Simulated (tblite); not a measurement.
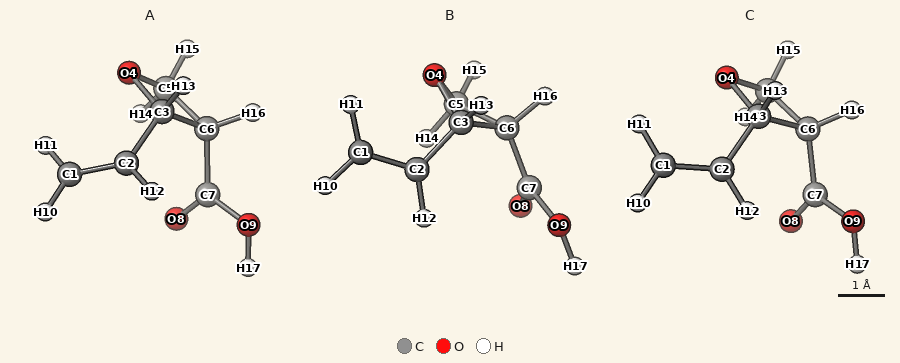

3 geometries from one relaxation of C$_{6}$H$_{8}$O$_{3}$, in shuffled order. Style: ball-and-stick. Shown at a tilt.

These are results of tblite 0.8.0, GFN2-xTB geometry optimisation, gas phase, not measurements. 

Q: Put them in the order of the run, from the start to the converged end.

A: B, C, A. They are steps 0, 44, 106, at +27.7 kcal/mol, +1.77 kcal/mol relative to the last. The energy falls by 27.7 kcal/mol in 106 geometry steps. The largest move after the best rigid fit is that of H12, 1.49 Å. Largest moves by element: H 1.49 Å, O 1.09 Å, C 0.61 Å. Among the contacts that change: C7–O8 1.267 → 1.200 Å, C3–C6 1.494 → 1.557 Å, C7–O9 1.395 → 1.339 Å, C2–C3 1.443 → 1.496 Å. Bond angles that change, for instance: C3–C2–H12 126.5° → 114.1°, C7–O9–H17 121.6° → 110.4°, C6–C7–O9 122.0° → 111.2°. Among other motions, torsion angles change about C2–C3 by about 45°, C6–C7 by about 30°, C3–C6 by about 25°. Cost: 2.1 s on 1 thread of Intel(R) Xeon(R) Processor @ 2.50GHz, with other jobs on the host.
